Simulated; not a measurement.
# GeSi: single-point calculation

GeSi (R-3m, 4 atoms in the cell), computed with DFT, PBEsol, plane waves, PAW.

The structure was built on a prototype by a generator. The run did not end well. The geometry comes from this level: r2SCAN. It belongs to a series of runs on one base structure; here: scf.eigensolver.kind = dense.

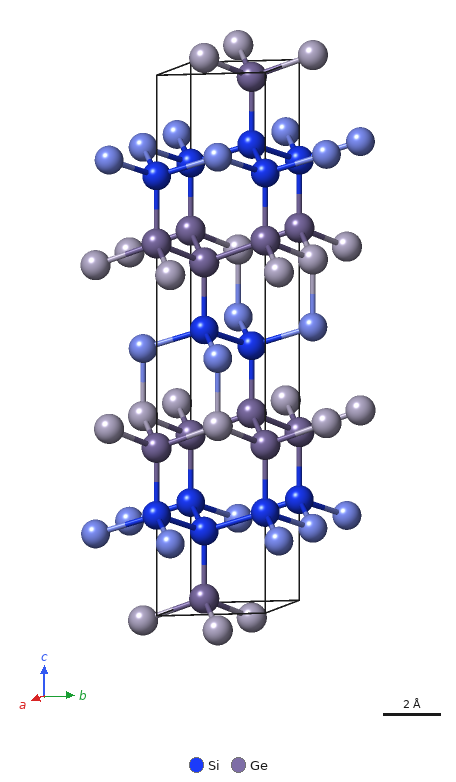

Figure 1. The input geometry (ball-and-stick view of the cell 3 times as large as that of the calculation, set on its symmetry axes, seen slightly off an axis; neighbours outside the cell are drawn fainter). Near neighbours in the crystal (not all of them lie inside the picture): Si has 1 Ge at 2.40 Å and 3 Si at 2.39 Å; Ge has 3 Ge at 2.42 Å and 1 Si at 2.40 Å.

## What the run reported

- outcome: stopped at the time limit
- space group (tolerance 0.01 Å): R-3m (166)
- hardware: 4 threads of an x86-64 CPU, shared host
- wall time: 66 s (CPU time 3.9 min)
- peak memory: 2.5 GiB

## Diagnosis

Settings chosen away from the usual ones: scf.eigensolver.kind = dense. The run was cut off by its time limit, so the output is incomplete.

## The input
```yaml
crystal:
  lattice:
    - [1.962718494, 1.1331760508, 6.4105976087]
    - [-1.962718494, 1.1331760508, 6.4105976087]
    - [0.0, -2.2663521017, 6.4105976087]
  atoms:
    - { symbol: Si, position: [0.1861189419, 0.1861189419, 0.1861189419] }
    - { symbol: Ge, position: [0.6889769731, 0.6889769731, 0.6889769731] }
    - { symbol: Si, position: [0.8138810581, 0.8138810581, 0.8138810581] }
    - { symbol: Ge, position: [0.3110230269, 0.3110230269, 0.3110230269] }
kpoints:
  mp_grid: { grid: [6, 6, 6] }
hamiltonian:
  xc: pbesol
scf:
  occupations: { method: fixed }
  n_extra_bands: 5
  eigensolver: { kind: dense }
output:
  forces: true
  stress: true
  eigenvalues: true
```

Command:
```bash
dft run input.yaml --threads 4 --pin off --max-ram 3686MiB --backend cpu --events-out ev --progress --plain --runs-dir out
```

## Output
```
basis.fft_grid_basis auto: the FFT boxes are laid along the combinations [[1, 0, -1], [0, 1, -1], [0, 0, 1]] of the cell's own vectors, 3.925, 3.925 and 6.799 Å long. The dense box has 27×27×48 points. Along the cell's own vectors, as sized, it would have 48×48×48, 3.16 times as many. Of the 12 symmetry operations that the crystal satisfies within crystal.symmetry.tolerance (time reversal apart; of a slab, those that keep its plane) the dense box along the cell's own vectors carries 12, and the one as laid loses 8 of those. basis.fft_grid_basis: typed keeps the cell's own vectors: state it where this run's energies or levels are differenced outside the engine with another run's, or held beside a run that keeps those vectors.
scf.n_extra_bands = 5 over 18 filled bands (N_el = 36.0): the run solves 23 bands
Engine: dft, x86_64-unknown-linux-gnu
Pseudopotentials: kind: paw
Pseudopotential: Si, paw, valence charge 4, recommended cutoff 420 eV (normal), Si.paw
Pseudopotential: Ge, paw, valence charge 14, recommended cutoff 420 eV (normal), Ge.paw
Functional definition: PBEsol
  exchange = pbesol_x
  correlation = pbesol_c
Crystal: 4 atoms, lattice volume = 85.547 Å³
Basis set: ecut = 420 eV, 1701 PW (Γ), FFT grids on a1−a3, a2−a3, a3, exchange–correlation on 54×54×96 points (8 copies of the dense FFT grid, shifted against one another)
Bands: 23, of which v1, the nominal top of the filled ones, is band 18 counted from 1 (17 counted from 0)
Symmetry: 12 space group operations
Space group: R-3m (ITA 166), of the structure as read, at distance tolerance 4.4e-5 Å
k-points: 32 of 216
Non-local potential: Si, projectors of the file, l = 0: 2, l = 1: 2, l = 2: 2
Non-local potential: Ge, projectors of the file, l = 0: 2, l = 1: 2, l = 2: 3, l = 3: 1
PAW form: soft (Blöchl's): semilocal exchange-correlation on the pseudo side does not see the compensation charge
PAW frozen core: Si, regenerated for the run's functional, and the local potential with it (the file was generated under x = pbe(κ = 0.804, μ = 0.2195149727645171), c = pbe(β = 0.06672455060314922))
PAW frozen core: Ge, regenerated for the run's functional, and the local potential with it (the file was generated under x = pbe(κ = 0.804, μ = 0.2195149727645171), c = pbe(β = 0.06672455060314922))
PAW one-centre angular grid: Si, 110 points (default); XC on 64 Gauss nodes
PAW one-centre angular grid: Ge, 590 points (default); XC on 64 Gauss nodes
Initial density: superposition of atomic densities (neutral atoms: chi_scale 0, normalization atom), corrected by the library's trained network
Initial wavefunctions: pseudopotential atomic-orbital guess
Eigensolver: Dense (32 Hₖ)
Functional: x = pbesol(κ = 0.804, μ = 0.12345679012345678), c = pbesol(β = 0.046)
SCF iter   1: F=—  HF=-9749.885803 eV  |F-HF|=—  |Δ(HF+E_count)|=         —  Δρ=2.68e-3  dr2=8.77e-3  ethr=1.00e-1
preconditioner: auto → Resta (q_TF=auto, 2.362 Å⁻¹)  ε∞=4.7  [insulator: Δε(μ)=0.447 eV  Ē_g=8.374 eV  n_scr=22 (ndim 8)  ℏωp=16.1 eV  f_vac=0.004  ε∞_Penn≈4.7]
```
